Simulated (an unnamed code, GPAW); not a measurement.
# A 7-layer slab of Na(110): work function by functional and basis

Aim: the work function of both faces of a 7-layer slab of Na(110), and its spread over functionals and bases.

Program: GPAW 26.7.0 and the unnamed code. Level of theory: unnamed-code plane waves; slab in vacuum with a dipole correction, relaxation, in the first sound run; inputs show where later runs differ. Results are calculated unless marked as measured.

### 1. Set-up

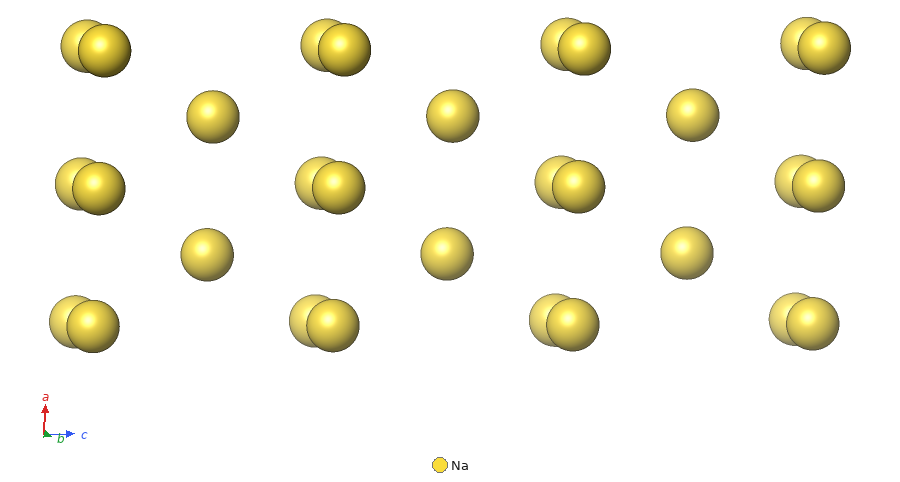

Start, viewed from the side, with the c axis across the page; sodium yellow. 2×1×1 cells are drawn. Some periodic images of atoms are drawn too.

The cell holds 7 atoms: 7 Na. Its edges and angles: a = 3.663 Å, b = 3.663 Å, c = 35.946 Å, α = 90.0°, β = 90.0°, γ = 70.5°. Vacuum lies along c.

### 2. Relaxation

Forces are removed first; all later runs use this geometry. The lowest 3 atoms are held at bulk positions and keep their forces.

The input, input.yaml:

```yaml
crystal:
  lattice:
    - [2.9910616844, -2.115, 0.0]
    - [2.9910616844, 2.115, 0.0]
    - [0.0, 0.0, 35.9463701065]
  atoms:
    - { symbol: Na, position: [0.0, 0.0, 0.2503729855] }
    - { symbol: Na, position: [0.5, 0.5, 0.3335819903] }
    - { symbol: Na, position: [0.0, 0.0, 0.4167909952] }
    - { symbol: Na, position: [0.5, 0.5, 0.5] }
    - { symbol: Na, position: [0.0, 0.0, 0.5832090048] }
    - { symbol: Na, position: [0.5, 0.5, 0.6664180097] }
    - { symbol: Na, position: [0.0, 0.0, 0.7496270145] }
kpoints:
  mp_grid: { grid: [9, 9, 1] }
hamiltonian:
  xc: pbe
scf:
  occupations: { method: fermi_dirac, width: 0.1 }
efield:
  axis: 3
  dipole_correction: true
  ramp_width: 0.05
relax:
  f_tol: 0.02
  max_steps: 60
  constraints: [{ sites: [0, 1, 2] }]
output:
  write_potential: true
  write_density: true
  volumetric_format: npy
```

Launch:

```
dft run input.yaml --threads 4 --pin off --max-ram 8192MiB --backend cpu --events-out ev --progress --plain --runs-dir out
```

Numbers of over 12 decimals in the logs are rounded to 6 here.

The log of the run:

```text
Engine: dft, x86_64-unknown-linux-gnu
Pseudopotentials: kind: paw
Pseudopotential: Na, paw, valence charge 9, recommended cutoff 420 eV (normal), Na.paw
Functional definition: PBE
  parameter kappa = 0.804
  parameter beta = 0.066725
  exchange = pbe_x(kappa = kappa, mu = beta*pi^2/3)
  correlation = pbe_c(beta = beta)
Crystal: 7 atoms, lattice volume = 454.800 Å³
Basis set: ecut = 420 eV, 8835 PW (Γ), exchange–correlation on 50×50×486 points (8 copies of the dense FFT grid, shifted against one another)
Bands: 39, of which v1, the nominal top of the filled ones, is band 32 counted from 1 (31 counted from 0)
Symmetry: 4 space group operations
k-points: 25 of 81
Non-local potential: Na, projectors of the file, l = 0: 3, l = 1: 2, l = 2: 1
PAW form: soft (Blöchl's): semilocal exchange-correlation on the pseudo side does not see the compensation charge
PAW one-centre angular grid: Na, 110 points (default); XC on 64 Gauss nodes
Initial density: superposition of atomic densities (neutral atoms: chi_scale 0, normalization atom), corrected by the library's trained network
Initial wavefunctions: pseudopotential atomic-orbital guess
Functional: x = pbe(κ = 0.804, μ = 0.219515), c = pbe(β = 0.066725)
SCF iter   1: F=—  HF=-10404.716360 eV  |F-HF|=—  |Δ(HF+E_count)|=         —  Δρ=1.95e-3  dr2=1.67e0  ethr=1.77e-3  p=0.000 e·Å  D=9.17e-14 V/Å  ΔV_dip=-0.00 eV  dr2_dipole=2.73e-14  V_vac-E_F(+/−)=3.09/3.09 eV  ⟨swp⟩=11.3  Hψ=4850  notcnv=0
efield: sawtooth ramp at fractional position 0.9750 (placed from the atoms, in the widest stretch of the axis that holds none; the zero of the levels goes with the place), width 0.0500; the density the first Hamiltonian is built on has a dipole p = 0.000 e·Å; the dipole correction subtracts the counter field D = 9.17e-14 V/Å, which shifts the + side's vacuum level by -0.00 eV against the − side's; the planar-averaged density in the ramp window peaks in size at 2.0e-5 e/Å³
preconditioner: auto → LDOS  [metal: Δε(μ)=0.095 eV  Ē_g=3.088 eV  σ=0.100 eV  W_gap=0.22  n_scr=58 (ndim 8)  ℏωp=4.6 eV  f_vac=0.393  D(μ)=3.23/eV (n_scr^D=12)  β→1.0]
SCF iter   2: F=—  HF=-10404.651140 eV  |F-HF|=—  |Δ(HF+E_count)|=   6.52e-2  Δρ=5.93e-4  dr2=6.61e-3  ethr=1.77e-3  p=-0.000 e·Å  D=-1.92e-6 V/Å  ΔV_dip=0.00 eV  dr2_dipole=1.84e-10  V_vac-E_F(+/−)=2.80/2.80 eV  ⟨swp⟩=1.8  Hψ=1207  notcnv=0
SCF iter   3: F=—  HF=-10404.650864 eV  |F-HF|=—  |Δ(HF+E_count)|=   2.76e-4  Δρ=3.16e-4  dr2=6.71e-4  ethr=1.05e-5  p=-0.000 e·Å  D=-7.89e-7 V/Å  ΔV_dip=0.00 eV  dr2_dipole=5.34e-10  V_vac-E_F(+/−)=2.85/2.85 eV  ⟨swp⟩=2.2  Hψ=1629  notcnv=0
SCF iter   4: F=—  HF=-10404.650732 eV  |F-HF|=—  |Δ(HF+E_count)|=   1.33e-4  Δρ=7.71e-5  dr2=5.36e-5  ethr=1.07e-6  p=-0.000 e·Å  D=-4.00e-7 V/Å  ΔV_dip=0.00 eV  dr2_dipole=1.17e-10  V_vac-E_F(+/−)=2.84/2.84 eV  ⟨swp⟩=2.0  Hψ=1631  notcnv=0
iter 5 did not close the SCF: its close was put off for the readings that it lacked (scf_convergence_deferred on its scf_iter line)
SCF iter   5: F=-10404.650724 eV  HF=-10404.650726 eV  |F-HF|=1.79e-6  |Δ(HF+E_count)|=   5.61e-6  Δρ=1.38e-5  dr2=4.09e-6  ethr=8.50e-8  p=-0.000 e·Å  D=-1.84e-7 V/Å  ΔV_dip=0.00 eV  dr2_dipole=4.46e-12  V_vac-E_F(+/−)=2.84/2.84 eV  ⟨swp⟩=2.0  Hψ=1610  notcnv=0
SCF iter   6: F=-10404.650726 eV  HF=-10404.650726 eV  |F-HF|=5.84e-8  |Δ(HF+E_count)|=   2.64e-7  Δρ=2.85e-6  dr2=1.89e-7  ethr=6.49e-9  p=-0.000 e·Å  D=-6.80e-8 V/Å  ΔV_dip=0.00 eV  dr2_dipole=7.59e-16  V_vac-E_F(+/−)=2.84/2.84 eV  ⟨swp⟩=8.0  Hψ=6520  notcnv=0
SCF 1 converged in 6 iterations: F = -10404.650726 eV  dr2 = 1.89e-7
  greatest PAW one-centre occupation: 0.999 electrons in one spin orbital (limit 2), on the Na atom at site 6 (counted from 0), in its partial waves of l = 0
relax step   1: F+E_penalty+E_count = -10404.65072612 eV  Δ(F+E_penalty+E_count) = +0.000e0 eV  max|allowed force component| = 3.266e-2 eV/Å  Δτ_max = 0.0000 Å  (6 SCF iters, dr2 threshold 1.00e-5 eV, accepted)
Initial density: handed on by an earlier stage of this run
Initial wavefunctions: those handed on with the density
iter 1 solved again at ethr=1.59e-6 eV; its pass at ethr=3.10e-3 eV (dr2=1.00e-3 eV) is discarded
SCF iter   1: F=—  HF=-10404.651319 eV  |F-HF|=—  |Δ(HF+E_count)|=         —  Δρ=7.41e-5  dr2=5.28e-4  ethr=1.59e-6  p=-0.000 e·Å  D=-5.38e-7 V/Å  ΔV_dip=0.00 eV  dr2_dipole=1.35e-4  V_vac-E_F(+/−)=2.84/2.84 eV  ⟨swp⟩=2.0  Hψ=2853  notcnv=0
efield: sawtooth ramp at fractional position 0.9750 (handed on by an earlier solve), width 0.0500; the density the first Hamiltonian is built on has a dipole p = -0.000 e·Å; the dipole correction subtracts the counter field D = -5.38e-7 V/Å, which shifts the + side's vacuum level by +0.00 eV against the − side's; the planar-averaged density in the ramp window peaks in size at 1.9e-5 e/Å³
preconditioner: auto → LDOS  [metal: Δε(μ)=0.133 eV  Ē_g=3.037 eV  σ=0.100 eV  W_gap=0.31  n_scr=58 (ndim 8)  ℏωp=4.6 eV  f_vac=0.396  D(μ)=3.19/eV (n_scr^D=12)  β→1.0]
SCF iter   2: F=—  HF=-10404.651286 eV  |F-HF|=—  |Δ(HF+E_count)|=   3.29e-5  Δρ=1.79e-5  dr2=3.33e-6  ethr=8.37e-7  p=0.001 e·Å  D=2.08e-4 V/Å  ΔV_dip=-0.01 eV  dr2_dipole=6.20e-7  V_vac-E_F(+/−)=2.83/2.84 eV  ⟨swp⟩=1.1  Hψ=978  notcnv=0
SCF iter   3: F=—  HF=-10404.651393 eV  |F-HF|=—  |Δ(HF+E_count)|=   1.07e-4  Δρ=6.43e-6  dr2=7.73e-7  ethr=1.59e-10  p=0.000 e·Å  D=1.18e-4 V/Å  ΔV_dip=-0.00 eV  dr2_dipole=4.90e-8  V_vac-E_F(+/−)=2.84/2.84 eV  ⟨swp⟩=9.4  Hψ=6707  notcnv=0
SCF iter   4: F=-10404.651393 eV  HF=-10404.651393 eV  |F-HF|=5.38e-8  |Δ(HF+E_count)|=   1.47e-7  Δρ=3.37e-6  dr2=6.82e-8  ethr=1.59e-10  p=0.000 e·Å  D=9.25e-5 V/Å  ΔV_dip=-0.00 eV  dr2_dipole=1.00e-8  V_vac-E_F(+/−)=2.84/2.84 eV  ⟨swp⟩=6.4  Hψ=6027  notcnv=0
SCF 2 converged in 4 iterations: F = -10404.651393 eV  dr2 = 6.82e-8
relax step   2: F+E_penalty+E_count = -10404.65139268 eV  Δ(F+E_penalty+E_count) = -6.666e-4 eV  max|allowed force component| = 2.703e-2 eV/Å  Δτ_max = 0.0316 Å  (4 SCF iters, accepted)
SCF iter   1: F=—  HF=-10404.652650 eV  |F-HF|=—  |Δ(HF+E_count)|=         —  Δρ=3.89e-4  dr2=3.54e-2  ethr=1.98e-4  p=0.000 e·Å  D=9.13e-5 V/Å  ΔV_dip=-0.00 eV  dr2_dipole=1.98e-2  V_vac-E_F(+/−)=2.84/2.84 eV  ⟨swp⟩=4.8  Hψ=2362  notcnv=0
efield: sawtooth ramp at fractional position 0.9750 (handed on by an earlier solve), width 0.0500; the density the first Hamiltonian is built on has a dipole p = 0.000 e·Å; the dipole correction subtracts the counter field D = 9.13e-5 V/Å, which shifts the + side's vacuum level by -0.00 eV against the − side's; the planar-averaged density in the ramp window peaks in size at 1.1e-5 e/Å³
preconditioner: auto → LDOS  [metal: Δε(μ)=0.105 eV  Ē_g=3.053 eV  σ=0.100 eV  W_gap=0.25  n_scr=58 (ndim 8)  ℏωp=4.6 eV  f_vac=0.401  D(μ)=3.19/eV (n_scr^D=12)  β→1.0]
SCF iter   2: F=—  HF=-10404.652974 eV  |F-HF|=—  |Δ(HF+E_count)|=   3.24e-4  Δρ=1.77e-4  dr2=1.09e-2  ethr=5.62e-5  p=0.003 e·Å  D=1.30e-3 V/Å  ΔV_dip=-0.05 eV  dr2_dipole=7.36e-3  V_vac-E_F(+/−)=2.80/2.85 eV  ⟨swp⟩=1.0  Hψ=1175  notcnv=0
SCF iter   3: F=—  HF=-10404.652677 eV  |F-HF|=—  |Δ(HF+E_count)|=   2.96e-4  Δρ=6.87e-5  dr2=8.17e-4  ethr=1.73e-5  p=0.002 e·Å  D=7.38e-4 V/Å  ΔV_dip=-0.03 eV  dr2_dipole=5.15e-4  V_vac-E_F(+/−)=2.82/2.84 eV  ⟨swp⟩=1.0  Hψ=975  notcnv=0
SCF iter   4: F=—  HF=-10404.652671 eV  |F-HF|=—  |Δ(HF+E_count)|=   5.92e-6  Δρ=1.73e-5  dr2=4.10e-5  ethr=1.30e-6  p=0.001 e·Å  D=4.38e-4 V/Å  ΔV_dip=-0.02 eV  dr2_dipole=2.98e-5  V_vac-E_F(+/−)=2.83/2.84 eV  ⟨swp⟩=1.1  Hψ=978  notcnv=0
SCF iter   5: F=—  HF=-10404.652763 eV  |F-HF|=—  |Δ(HF+E_count)|=   9.15e-5  Δρ=9.63e-6  dr2=9.24e-6  ethr=6.51e-8  p=0.001 e·Å  D=4.21e-4 V/Å  ΔV_dip=-0.02 eV  dr2_dipole=6.13e-6  V_vac-E_F(+/−)=2.83/2.84 eV  ⟨swp⟩=1.0  Hψ=975  notcnv=0
SCF iter   6: F=—  HF=-10404.652763 eV  |F-HF|=—  |Δ(HF+E_count)|=   2.57e-7  Δρ=3.37e-6  dr2=3.89e-7  ethr=1.47e-8  p=0.001 e·Å  D=4.15e-4 V/Å  ΔV_dip=-0.01 eV  dr2_dipole=1.74e-7  V_vac-E_F(+/−)=2.83/2.84 eV  ⟨swp⟩=1.0  Hψ=975  notcnv=0
SCF iter   7: F=-10404.652763 eV  HF=-10404.652763 eV  |F-HF|=9.38e-8  |Δ(HF+E_count)|=   2.07e-8  Δρ=4.98e-7  dr2=5.10e-8  ethr=1.59e-10  p=0.001 e·Å  D=4.07e-4 V/Å  ΔV_dip=-0.01 eV  dr2_dipole=4.74e-8  V_vac-E_F(+/−)=2.83/2.84 eV  ⟨swp⟩=8.2  Hψ=5461  notcnv=0
SCF 3 converged in 7 iterations: F = -10404.652763 eV  dr2 = 5.10e-8
relax step   3: F+E_penalty+E_count = -10404.65276258 eV  Δ(F+E_penalty+E_count) = -1.370e-3 eV  max|allowed force component| = 4.560e-3 eV/Å  Δτ_max = 0.1515 Å  (7 SCF iters, accepted)
NSCF: frozen V_eff on 25 k-points
the band table was solved once a step of the walk had ended and its energy, with any forces and stress, was formed, with the checks that follow a solve (4734 applications of the Hamiltonian). They found nothing against the state; the energy, forces and stress were not computed again (output.eigenvalues in the input reference)
WARN: The output density's exchange-correlation potential varies sharply where the density is thin. Do not read a vacuum level from v_tot or v_xc, or from such a field of the output density. On a cell that repeats whose density bears no net charge and no dipole along the vacuum's axis use v_es (v_loc + v_h of the components); under efield.dipole_correction with no amplitude use v_es + v_field, which holds any externa [...]
SCF converged after 7 iterations
Free energy (F): -10404.652763 eV
Harris-Foulkes:  -10404.652763 eV  (|F-HF|=9.38e-8)
Internal energy: -10404.546232 eV  (E = F + TS)
E sigma→0 (E₀):  -10404.599497 eV
Entropy (-TS):   -0.106531 eV (-15.219 meV/atom)
Fermi energy:    -0.172189 eV
Dipole field:    D = 0.000213 V/Å  (p = 0.000535 e·Å, saw-weighted, corrected)
Work function:   Φ+ = 2.8323 eV   Φ− = 2.8400 eV
Levels:          The Fermi level and band energies are counted from a zero that moves with the ramp; work functions are not
--- Per-component energies (eV) ---
  E_band       = -1812.132141
  E_kinetic    = 840.618581
  E_local      = -41273.145962  (includes V_loc(G=0)·N_el)
  E_nonlocal   = 805.622033
  E_hartree    = 19219.218210
  E_xc         = -267.859658
  E_vxc        = -344.136850  (∫ρ·V_xc dr)
  E_paw        = -1842.175680  (= ΣΔE_a)
  E_vpaw       = -279.549374  (= ΣTr[D̂ρ^β])
  E_aug_tail   = -0.000222  (compensation charges beyond the density's cutoff)
  E_efield     = 0.000000  (sawtooth field / dipole correction)
  E_vefield    = 0.000674  (∫n·V_field dr)
  E_ewald      = 12113.176467
  E_smearing   = -0.106531  (= −TS)
  E_closure    = -0.000000  (closes the sum)
  Σ components = -10404.652763   (vs F -10404.652763, Δ=0.00e0)
--- Forces (eV/Å), atoms counted from 1 ---
  atom   1  Na     0.00000000     0.00000000     0.03259604
  atom   2  Na     0.00000000     0.00000000    -0.01839864
  atom   3  Na     0.00000000     0.00000000    -0.01431013
  atom   4  Na     0.00000000     0.00000000    -0.00007869
  atom   5  Na     0.00000000     0.00000000     0.00168863
  atom   6  Na     0.00000000     0.00000000    -0.00456008
  atom   7  Na     0.00000000     0.00000000     0.00307851
  max |Σ_I F_I| component: 1.57e-5 eV/Å
--- Band table (eV; the first three rows and the last of 25) ---
  k-point 0: bands = [... 28 lower, -3.3582, -3.1462, -2.7924, -2.2955, -1.6569, -0.9147, -0.0952, 0.5806, ... 3 higher]
  k-point 1: bands = [... 28 lower, -3.1978, -2.9864, -2.6335, -2.1377, -1.5006, -0.7601, 0.0572, 0.7264, ... 3 higher]
  k-point 2: bands = [... 28 lower, -2.7197, -2.5099, -2.1595, -1.6672, -1.0345, -0.2993, 0.5109, 1.1642, ... 3 higher]
  k-point 24: bands = [... 28 lower, 0.7092, 0.8970, 1.1738, 1.2144, 1.3842, 1.6694, 1.7286, 2.1899, ... 3 higher]
--- Relaxed structure (3 steps of the walk, 3 accepted, 0 SCFs on fresh bases) ---
  F+E_penalty+E_count = -10404.65276258 eV   max|allowed force component| = 4.560e-3 eV/Å
  atoms:
    - { symbol: Na, position: [0.0, 0.0, 0.2503729855] }
    - { symbol: Na, position: [0.5, 0.5, 0.3335819903] }
    - { symbol: Na, position: [0.0, 0.0, 0.4167909952] }
    - { symbol: Na, position: [0.5, 0.5, 0.499226] }
    - { symbol: Na, position: [0.0, 0.0, 0.581682] }
    - { symbol: Na, position: [0.5, 0.5, 0.664032] }
    - { symbol: Na, position: [0.0, 0.0, 0.744532] }
```

Elapsed: 28 s, on 4 threads of Intel Xeon Platinum 8259CL at 2.50GHz (Skylake/Cascade Lake), shared host; peak memory 0.97 GiB; 94 s of CPU time.

Relaxation path:

```tsv
step	energy less that of the first step (eV)	largest force component (eV/Å)
1	0.0000	0.0327
2	-0.0007	0.0270
3	-0.0020	0.0046
```

Forces are held to the 4 operations that the run works with; a distortion that breaks them can't arise in this run.

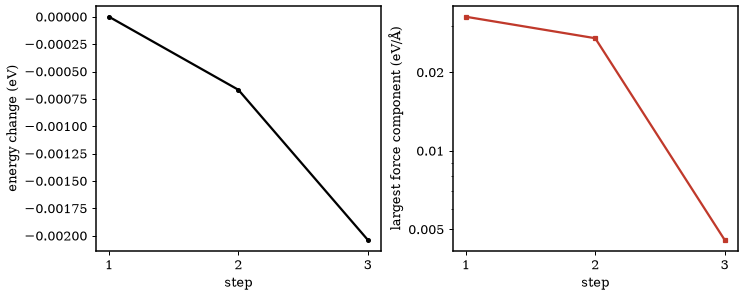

Energy and largest force along the relaxation.

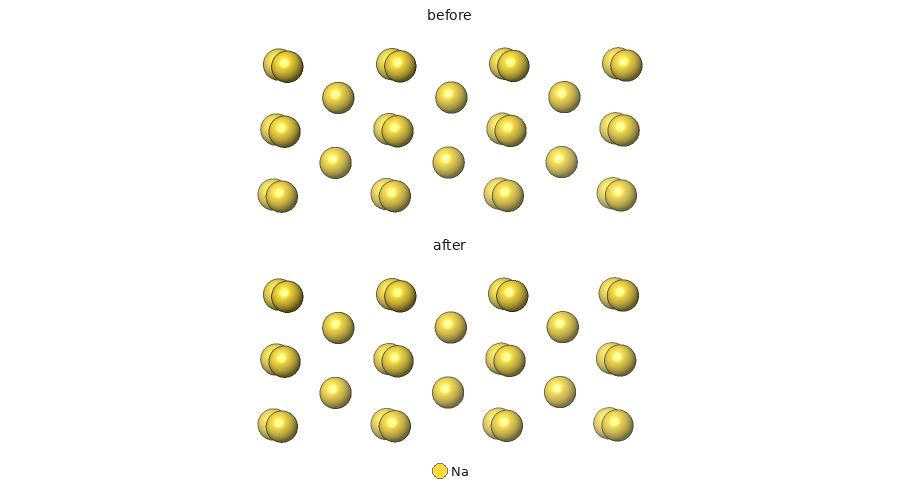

The structure before and after the relaxation, drawn at the same scale.

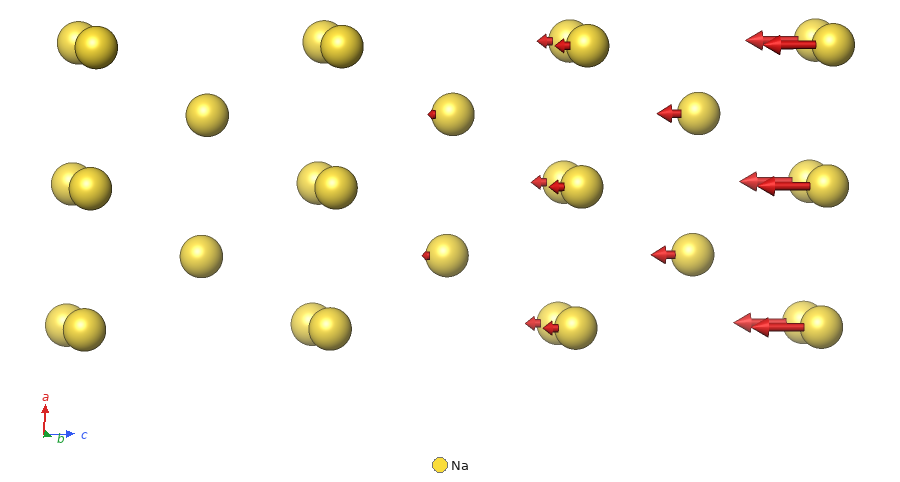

Displacements in the relaxation, exaggerated; the longest in the cell stands for 0.18 Å. 2×1×1 cells are drawn. Some periodic images of atoms are drawn too.

The atoms that moved most (Å):

```tsv
atom	dx	dy	dz	length
Na7	0.000	0.000	-0.183	0.183
Na6	0.000	0.000	-0.086	0.086
Na5	0.000	0.000	-0.055	0.055
Na4	0.000	0.000	-0.028	0.028
```

Numbers from this step:

| Item | Value |
| --- | --- |
| free energy | -10404.6528 eV |
| smearing term TS | 0.1065 eV |
| symmetry operations | 4 |
| upper work function | 2.832 eV |
| lower work function | 2.840 eV |
| dipole along the normal | 5.35e-4 e·Å |
| dipole field | 2.13e-4 V/Å |
| vacuum level above | 2.660 eV |
| vacuum level below | 2.668 eV |

The electrostatic potential energy of an electron (with the applied field's), less the Fermi level, planar mean oscillates, so the rows of the table below give means over windows of 2.96 Å about each position, cut where the curve ends. Its maxima inside the range that stand out by 2 % of the span (Å: eV): 10.5: 1.87, 13.5: 1.86, 16.4: 1.81, 19.4: 1.81, 22.3: 1.80, 25.3: 1.73. Its minima: 9.0: -6.03, 12.0: -5.94, 14.9: -5.92, 17.9: -5.88, 20.9: -5.90, 23.8: -5.86, 26.8: -6.04.

Electrostatic potential energy of an electron (with the applied field's), less the Fermi level, planar mean against z; means over each step:

```tsv
z (Å)	electrostatic potential energy of an electron (with the applied field's), less the Fermi level, planar mean (eV)
1.48	2.84
4.44	2.83
7.40	1.04
10.36	-0.817
13.32	-0.815
16.28	-0.895
19.24	-0.889
22.20	-0.902
25.16	-1.07
28.12	0.328
31.08	2.81
34.04	2.83
```

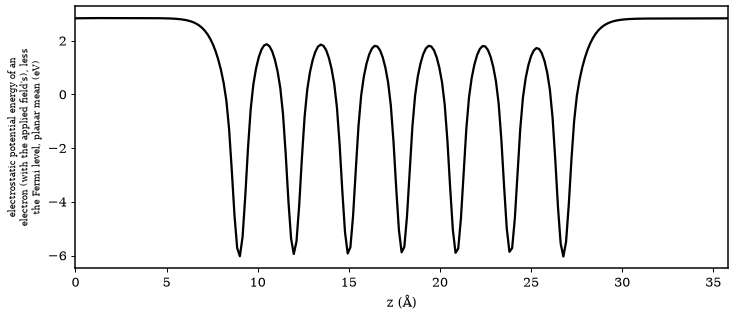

Electrostatic potential energy of an electron (with the applied field's), less the Fermi level, planar mean, plotted against z.

The valence density, planar mean oscillates, so the rows of the table below give means over windows of 2.96 Å about each position, cut where the curve ends. Its maxima inside the range that stand out by 2 % of the span (Å: e/Å³): 9.0: 0.911, 12.0: 0.912, 14.9: 0.903, 17.9: 0.901, 20.9: 0.898, 23.8: 0.898, 26.8: 0.913. Its minima: 10.7: 0.0293, 13.6: 0.0295, 16.4: 0.0300, 19.4: 0.0300, 22.3: 0.0300, 25.1: 0.0309.

Table of valence density, planar mean by z; means over each step:

```tsv
z (Å)	valence density, planar mean (e/Å³)
1.48	0
4.44	2.0e-4
7.40	0.0841
10.36	0.232
13.32	0.232
16.28	0.240
19.24	0.239
22.20	0.240
25.16	0.258
28.12	0.155
31.08	3.0e-4
34.04	1.2e-6
```

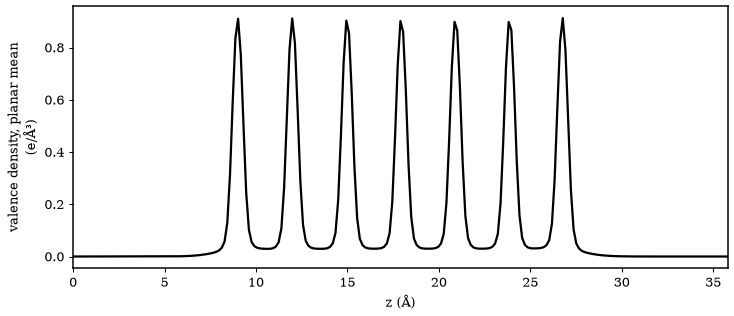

Valence density, planar mean, plotted against z.

The relaxation lowered the energy of the cell by 0.00204 eV.

(Continued in part 2 of 3.)

[Logs are printed without paths, hosts, clocks, repeated set-up lines and the standing remarks that a program may print on its own settings, such as how far it seeks lower states.]

[Hosts, paths, dates, database ids (printed as entryN), source tags and the programs' standing remarks are cut or masked in the printed files.]
